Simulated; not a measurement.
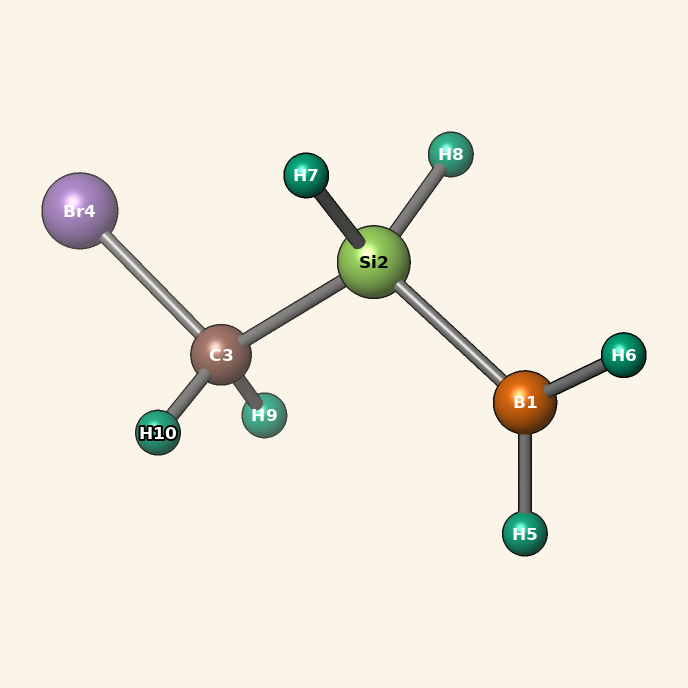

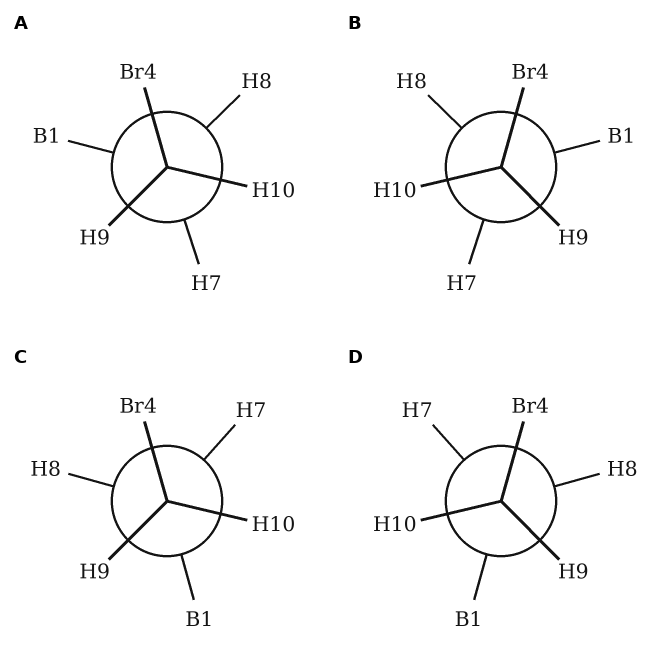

Depth is shown by fading: the farther an atom, the more it takes the colour of the background. Bonds that would overlap in a projection are set slightly apart. The computed structure is the end point of a PBE-D4/def2-SVP optimisation. No frequency run is at hand to confirm it as a minimum.

### Which Newman projection shows the view along C3–Si2, with C3 in front?

C. The torsion angle Br4–C3–Si2–B1 is −179°, antiperiplanar (anti).

The calculation behind this (10 atoms in its input) took 19 s on 4 threads of Arm Neoverse V2. The host was shared, and the program was a development build.
